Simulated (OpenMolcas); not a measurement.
# Single-point calculation of SnH3S (part 1 of 3)

The run: single-point calculation of SnH3S, multiplicity 2. Method and program: ROMP2/ANO-R0, ROHF, sfX2C, in an applied electric field (OpenMolcas 26.06).

The geometry comes from this level: GFN2-xTB.

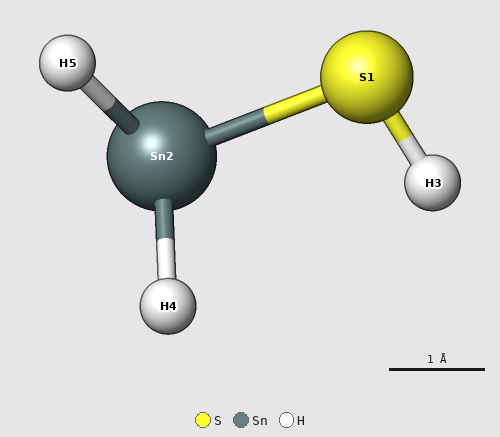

Fig. 1: The input geometry (ball-and-stick view, seen at a tilt; atoms are numbered from 1 in the order of the input). Sticks mark near contacts.

### Summary

```json
{"quantity": "outcome", "value": "converged"}
{"quantity": "total energy", "value": "−6573.906447 hartree"}
{"quantity": "SCF energy", "value": "−6573.859895 hartree"}
{"quantity": "correlation energy", "value": "−0.046552 hartree"}
{"quantity": "basis functions", "value": "39"}
{"quantity": "hardware", "value": "1 thread of AMD EPYC (Zen 5), 128 GiB of memory available, shared host"}
{"quantity": "wall time", "value": "3.9 s"}
{"quantity": "peak memory", "value": "0.41 GiB"}
```

### The input
```
&GATEWAY
 Coord=coord.xyz
 Basis=ANO-R0
 Group=NoSym

&SEWARD

&FFPT
 Dipole
 Y -0.002

&SCF
 UHF
 Spin=2
 PrOrbitals=0

&RASSCF
 FileOrb=$Project.UnaOrb
 Spin=2
 Nactel=1 0 0
 Inactive=34
 Ras2=1
 OutOrbitals=Canonical
 OrbListing=Nothing

&CASPT2
 IPEA=0.0
 Frozen=23
```

### File coord.xyz
```
5

S      0.901560    -0.782520     1.052160
Sn     0.130900     0.274280    -1.042500
H     -0.018410    -1.736480     1.094730
H     -1.629180     0.302050    -0.565480
H      0.615130     1.942670    -0.538910
```

Launch command:
```bash
export MOLCAS_MEM=1860
pymolcas test.inp > test.log
```

### The program's output
```
--- Start Module: gateway ---

                                              &GATEWAY

                       available to each process: 1.9 GB of memory, 1 thread

++    Symmetry information:
      ---------------------

                    Character Table for C1

                             E
                    a        1  x, y, xy, Rz, z, xz, Ry, yz, Rx, I
--

++    Basis set information:
      ----------------------

      Basis set label: S.ANO-R...3S2P.

      Electronic valence basis set:
      ------------------
      Associated Effective Charge  16.000000 au
      Associated Actual Charge     16.000000 au
      Nuclear Model: Finite nucleus - Gaussian distribution
        Gaussian exponent, Xi/bohr**(-2):  4.04080E+08

      Shell  nPrim  nBasis  Cartesian Spherical Contaminant
         s      17       3        X
         p      11       2        X

      Basis set label: SN.ANO-R...5S4P2D.

      Electronic valence basis set:
      ------------------
      Associated Effective Charge  50.000000 au
      Associated Actual Charge     50.000000 au
      Nuclear Model: Finite nucleus - Gaussian distribution
        Gaussian exponent, Xi/bohr**(-2):  1.90677E+08

      Shell  nPrim  nBasis  Cartesian Spherical Contaminant
         s      23       5        X
         p      18       4        X
         d      12       2                 X

      Basis set label: H.ANO-R...1S.

      Electronic valence basis set:
      ------------------
      Associated Effective Charge   1.000000 au
      Associated Actual Charge      1.000000 au
      Nuclear Model: Finite nucleus - Gaussian distribution
        Gaussian exponent, Xi/bohr**(-2):  2.12482E+09

      Shell  nPrim  nBasis  Cartesian Spherical Contaminant
         s       7       1        X
--

++    Molecular structure info:
      -------------------------

                    ************************************************
                    **** Cartesian Coordinates / bohr, angstrom ****
                    ************************************************

     Center  Label                x              y              z                     x              y              z
        1      S1               1.703701      -1.478748       1.988294              0.901560      -0.782520       1.052160
        2      SN2              0.247365       0.518314      -1.970039              0.130900       0.274280      -1.042500
        3      H3              -0.034790      -3.281472       2.068740             -0.018410      -1.736480       1.094730
        4      H4              -3.078704       0.570792      -1.068602             -1.629180       0.302050      -0.565480
        5      H5               1.162427       3.671114      -1.018392              0.615130       1.942670      -0.538910

                    ***************************************
                    *    InterNuclear Distances / bohr    *
                    ***************************************

               1 S1            2 SN2           3 H3            4 H4            5 H5
    1 S1       0.000000
    2 SN2      4.666646        0.000000
    3 H3       2.505720        5.552452        0.000000
    4 H4       6.034620        3.446459        5.826514        0.000000
    5 H5       5.987840        3.418058        7.700790        5.253733        0.000000

                    *******************************************
                    *    InterNuclear Distances / angstrom    *
                    *******************************************

               1 S1            2 SN2           3 H3            4 H4            5 H5
    1 S1       0.000000
    2 SN2      2.469482        0.000000
    3 H3       1.325970        2.938231        0.000000
    4 H4       3.193383        1.823788        3.083258        0.000000
    5 H5       3.168628        1.808758        4.075082        2.780156        0.000000
--

            Nuclear Potential Energy            221.77088035 au

--- Stop Module: gateway /rc=_RC_ALL_IS_WELL_ ---

--- Start Module: seward ---

                                              &SEWARD

                       available to each process: 1.9 GB of memory, 1 thread

               SEWARD will generate:
                  Multipole Moment integrals up to order  2
                  Kinetic Energy integrals
                  Nuclear Attraction integrals (finite nuclei - Gaussian type)
                  One-Electron Hamiltonian integrals
                  Velocity integrals
                  Relativistic X2C integrals
                  Orbital angular momentum around (  0.5304   0.1022  -1.1147 )
                  Velocity quadrupole around (  0.5304   0.1022  -1.1147 )
                  Atomic mean-field integrals
                  Two-Electron Repulsion integrals

                   Integrals are discarded if absolute value <: 1.00E-14
                   Integral cutoff threshold is set to       <: 1.00E-16

            Nuclear Potential Energy            221.77088035 au

      Basis set specifications :
      Symmetry species         a
      Basis functions           39

--- Stop Module: seward /rc=_RC_ALL_IS_WELL_ ---
--- Module seward spent 1 second ---

--- Start Module: ffpt ---

                                               &FFPT

                       available to each process: 1.9 GB of memory, 1 thread

      Header of the ONEINT file:
      --------------------------

      Cartesian coordinates in angstrom:
      -----------------------------------------------------
      No.  Label        X            Y            Z
      -----------------------------------------------------
       1   S1         0.90156000  -0.78252000   1.05216000
       2   SN2        0.13090000   0.27428000  -1.04250000
       3   H3        -0.01841000  -1.73648000   1.09473000
       4   H4        -1.62918000   0.30205000  -0.56548000
       5   H5         0.61513000   1.94267000  -0.53891000
      -----------------------------------------------------
      Nuclear repulsion energy =  221.77088035

      The following tasks will be executed:
      -------------------------------------

      FFPT    DIPO    COMP    COMP0   Y= -0.002000

--- Stop Module: ffpt /rc=_RC_ALL_IS_WELL_ ---

--- Start Module: scf ---

                                                &SCF

                       available to each process: 1.9 GB of memory, 1 thread

++    Input section:
      --------------

      Header of the integral files:

      Cartesian coordinates in angstrom:
      -----------------------------------------------------
      No.  Label        X            Y            Z
      -----------------------------------------------------
       1   S1         0.90156000  -0.78252000   1.05216000
       2   SN2        0.13090000   0.27428000  -1.04250000
       3   H3        -0.01841000  -1.73648000   1.09473000
       4   H4        -1.62918000   0.30205000  -0.56548000
       5   H5         0.61513000   1.94267000  -0.53891000
      -----------------------------------------------------
      Nuclear repulsion energy =  221.77855675
--

++    Orbital specifications:
      -----------------------

      Symmetry species               1
                                     a
      Frozen orbitals                0
      Occupied orbitals alpha       35
      Occupied orbitals beta        34
      Secondary orbitals alpha       4
      Secondary orbitals beta        5
      Deleted orbitals               0
      Total number of orbitals      39
      Number of basis functions     39
--

      Molecular charge                           0.000

++    Optimization specifications:
      ----------------------------

      SCF Algorithm: Conventional USCF
      D(i)-D(i-1) density differences are used
      Number of density matrices in core                 5
      Maximum number of NDDO SCF iterations            400
      Maximum number of HF SCF iterations              400
      Threshold for SCF energy change             1.00E-09
      Threshold for density matrix                1.00E-04
      Threshold for Fock matrix                   1.50E-04
      Threshold for linear dependence             1.00E-09
      Threshold at which DIIS is turned on        1.50E-01
      Maximum depth in the DIIS procedure                5
      Maximum depth in the BFGS Hessian update          30
      Threshold at which QNR/C2DIIS is turned on  7.50E-02
      Threshold for Norm(delta) (QNR/C2DIIS)      1.00E-03
      All orbitals punched on: UHFORB
--

      Input vectors read from INPORB
      Orbital file label: *Guess orbitals

++ Convergence information
                               UHF SCF        iterations: Energy and convergence statistics

Iter     Tot. SCF        One-elec.       Two-elec.     Energy      Max Dij or  Max Fij      DNorm      TNorm      AccCon     Time
         Energy          Energy          Energy        Change      Delta Norm                                                in Sec.

 The total and one-electron energies are shifted by a value of      6000. a.u.

   1  -573.763473404 -3479.719625720  2684.177595567   0.00E+00    2.54E-01*   6.60E-02*    1.17E+01   5.57E+02   None         0.
   2  -573.853203082 -3480.881368256  2685.249608426  -8.97E-02*   1.06E-01*   2.48E-02*    1.43E+00   5.57E+02   EDIIS        0.
   3  -573.859746002 -3480.761642280  2685.123339529  -6.54E-03*   3.23E-02*   8.97E-03*    3.46E-01   5.57E+02   c2DIIS       0.
   4  -573.860826428 -3480.872517650  2685.233134473  -1.08E-03*   4.24E-02*   4.29E-03*    1.41E-01   5.57E+02   QNRc2DIIS    0.
   5  -573.861105784 -3480.849567112  2685.209904580  -2.79E-04*   6.97E-02*   2.56E-03*    6.54E-02   5.57E+02   QNRc2DIIS    0.
   6  -573.861313978 -3480.858566499  2685.218695773  -2.08E-04*   1.77E-02*   1.03E-03*    1.09E-01   5.57E+02   QNRc2DIIS    0.
   7  -573.861337295 -3480.862440508  2685.222546464  -2.33E-05*   1.53E-02*   4.53E-04*    2.91E-02   5.57E+02   QNRc2DIIS    0.
   8  -573.861347559 -3480.861482869  2685.221578561  -1.03E-05*   9.67E-03*   2.99E-04*    2.60E-02   5.57E+02   QNRc2DIIS    0.
   9  -573.861350390 -3480.862537547  2685.222630409  -2.83E-06*   1.37E-03*   1.33E-04     1.72E-02   5.57E+02   QNRc2DIIS    0.
  10  -573.861350596 -3480.863125140  2685.223217796  -2.06E-07*   3.54E-03*   1.02E-04     2.29E-03   5.57E+02   QNRc2DIIS    0.
  11  -573.861350925 -3480.865255704  2685.225348031  -3.29E-07*   8.24E-04    3.31E-05     5.92E-03   5.57E+02   QNRc2DIIS    0.
  12  -573.861350960 -3480.865597798  2685.225690090  -3.51E-08*   7.19E-04    2.21E-05     1.32E-03   5.57E+02   QNRc2DIIS    0.
  13  -573.861350981 -3480.865738423  2685.225830694  -2.11E-08*   6.26E-05    6.65E-06     1.28E-03   5.57E+02   QNRc2DIIS    0.
  14  -573.861350982 -3480.865764646  2685.225856915  -6.11E-10    1.07E-04    4.66E-06     1.21E-04   5.57E+02   QNRc2DIIS    0.

       Convergence after  14 Iterations
--

 *****************************************************************************************************************************
 *                                             SCF/KS-DFT Program, Final results                                             *
 *                                                       Final Results                                                       *
 *****************************************************************************************************************************

::    Total SCF energy                              -6573.8613509820
      One-electron energy                           -9480.8657646455
      Two-electron energy                            2685.2258569153
      Nuclear repulsion energy                        221.7785567482
      Kinetic energy (interpolated)                  7474.5454613641
      Virial theorem                                    0.8794998151
      Total spin, S(S+1)                                0.7656861361
      Total spin, S                                     0.5078125501
      Max non-diagonal density matrix element           0.0000364467
      Max non-diagonal Fock matrix element              0.0000061855

      No orbitals printed

++    Static properties:
      ------------------

      LoProp Charges per center

                   S1       SN2      H3       H4       H5
      Nuclear     16.0000  50.0000   1.0000   1.0000   1.0000
      Electronic -16.1783 -49.5873  -0.9060  -1.1817  -1.1467

      Total       -0.1783   0.4127   0.0940  -0.1817  -0.1467
--

      No orbitals printed

++    Molecular charges:
      ------------------

      Mulliken charges per centre
      ---------------------------

                            S1                      SN2                     H3                      H4                      H5
                     alpha        beta       alpha        beta       alpha        beta       alpha        beta       alpha        beta
      Total        8.2498      8.0171     25.0324     24.4219      0.4206      0.4362      0.6561      0.5758      0.6411      0.5489
      Total             16.2669                 49.4543                  0.8569                  1.2319                  1.1900

      Charge           -0.2669                  0.5457                  0.1431                 -0.2319                 -0.1900

      Total electronic charge=   69.000000

      Total            charge=   -0.000000
--

++    Static properties:
      ------------------

      LoProp Charges per center

                   S1       SN2      H3       H4       H5
      Nuclear     16.0000  50.0000   1.0000   1.0000   1.0000
      Electronic -16.1783 -49.5873  -0.9060  -1.1817  -1.1467

      Total       -0.1783   0.4127   0.0940  -0.1817  -0.1467
--

++    Natural Bond Order analysis
      ---------------------------
      Based on LoProp computed density
      -------------------------------------------------------------------------------------
      Atom A       Atom B       Bond Order
      -------------------------------------------------------------------------------------
      NBO located      0.996 non-bonded electrons on atom S1
      NBO located      1.000 non-bonded electrons on atom S1
      NBO located      1.000 non-bonded electrons on atom S1
      NBO located      1.000 non-bonded electrons on atom S1
      NBO located      1.000 non-bonded electrons on atom S1
      NBO located      0.994 non-bonded electrons on atom SN2
      NBO located      0.997 non-bonded electrons on atom SN2
      NBO located      1.001 non-bonded electrons on atom SN2
      NBO located      0.998 non-bonded electrons on atom SN2
      NBO located      1.001 non-bonded electrons on atom SN2
      NBO located      0.999 non-bonded electrons on atom SN2
      NBO located      0.999 non-bonded electrons on atom SN2
      NBO located      0.999 non-bonded electrons on atom SN2
      NBO located      0.999 non-bonded electrons on atom SN2
      NBO located      0.999 non-bonded electrons on atom SN2
      NBO located      1.000 non-bonded electrons on atom SN2
      NBO located      1.000 non-bonded electrons on atom SN2
      NBO located      1.000 non-bonded electrons on atom SN2
      NBO located      1.000 non-bonded electrons on atom SN2
      NBO located      1.000 non-bonded electrons on atom SN2
      NBO located      1.000 non-bonded electrons on atom SN2
      NBO located      1.000 non-bonded electrons on atom SN2
      NBO located      1.000 non-bonded electrons on atom SN2
      NBO located      1.000 non-bonded electrons on atom SN2
      NBO located      1.000 non-bonded electrons on atom SN2
      NBO located      1.000 non-bonded electrons on atom SN2
      NBO located      1.000 non-bonded electrons on atom SN2
      NBO located      1.000 non-bonded electrons on atom SN2
      The remaining    7.329 electrons are to be considered as diffuse
--

++    Molecular orbitals:
      -------------------

      Title: Natural orbitals

      Molecular orbitals for symmetry species 1: a

          Some orbital energies have been scaled by powers of 10, the power is written right after the orbital index

          Orbital            1 (1)     2         3         4         5         6         7         8         9        10
          Energy         -107.8577 -166.3458 -149.1693 -149.1694 -149.1693  -92.1884  -33.6695  -27.9040  -27.9044  -27.9040
          Occ. No.          2.0000    2.0000    2.0000    2.0000    2.0000    2.0000    2.0000    2.0000    2.0000    2.0000
```
